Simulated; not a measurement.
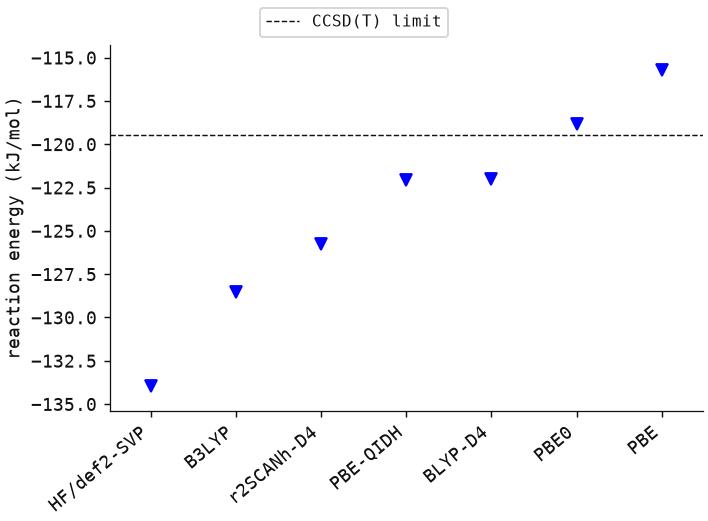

Electronic reaction energy of CH₉N₃Si (C[Si](N)(N)N) + H₂O (O) → SiN₃H₇O (N[Si](N)(N)O) + CH₄ (C) (SMILES in brackets) at several levels (functionals in def2-TZVPP unless a basis is named), isolated molecules at PBE0-D4 triple-zeta geometries, minima by their frequencies, no zero-point or thermal terms. The line is frozen-core CCSD(T) at the basis limit (MP2 extrapolated from triple and quadruple zeta, plus CCSD(T) less MP2 in a smaller set). PBE-QIDH holds a correlation term that converges slowly with the basis, so part of the distance to the limit is basis error. No dispersion term is added to B3LYP, PBE-QIDH, PBE0 and PBE. The distance of HF/def2-SVP to the limit includes basis error.

> What do zero-point energy and temperature add?

Zero-point change 3.7 kJ/mol; at 298.15 K and 1 bar the CCSD(T) limit plus thermal terms gives an enthalpy of reaction of −117.5 and a free energy of −112.7 kJ/mol (harmonic PBE0-D4 modes, ideal gas).

> Give the values.

| level | kJ/mol | less CCSD(T) limit |
| --- | --- | --- |
| HF/def2-SVP | −133.9 | −14.5 |
| B3LYP | −128.6 | −9.1 |
| r2SCANh-D4 | −125.8 | −6.3 |
| PBE-QIDH | −122.1 | −2.6 |
| BLYP-D4 | −122.0 | −2.6 |
| PBE0 | −118.8 | 0.6 |
| PBE | −115.7 | 3.7 |
| CCSD(T) limit | −119.4 | 0.0 |
